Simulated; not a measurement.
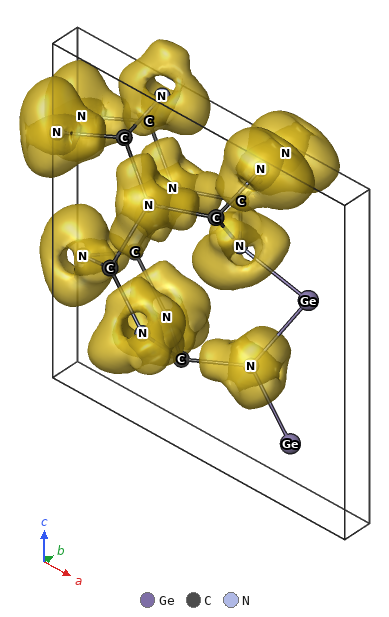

The picture shows: GeC$_{2}$N$_{4}$. Isosurface of the electron localisation function at 0.7 (yellow), seen slightly off an axis. Only the valence region is drawn (cores and ρ < 0.01 e/Å³ removed). Sticks mark near contacts.

Space group Pm; a cell that goes back to a database of computed crystals (as listed there, or changed since), not necessarily the ambient phase; started from the beta-nitride host prototype, which need not be the ambient phase.

Method: DFT, r2SCAN, plane waves, PAW.

Core electrons are frozen (PAW), and the valence fields are smoothed inside the atomic spheres.

**Where are the electrons localised?**

The ELF exceeds this value in eight regions on N in which the atom's valence shell and bonds are merged, counted in one cell of 14 atoms. Regions shared between cells count once.

Values along some short contacts:
C–N (1.40 Å): the ELF peaks at about 0.90 between the atoms, as expected for localised, covalent bonding. Ge–N (1.73 Å): the ELF peaks at about 0.85 in the valence shell of N, 0.6 Å from its nucleus, and is about 0.65 at the midpoint.

Time and hardware: the r2SCAN relaxation behind this (14 atoms in its input) took 56 s (wall time) on one NVIDIA H100 GPU, with 2 threads of AMD EPYC 7R13 (Zen 3). The machine was shared with other jobs. The program was a development build.
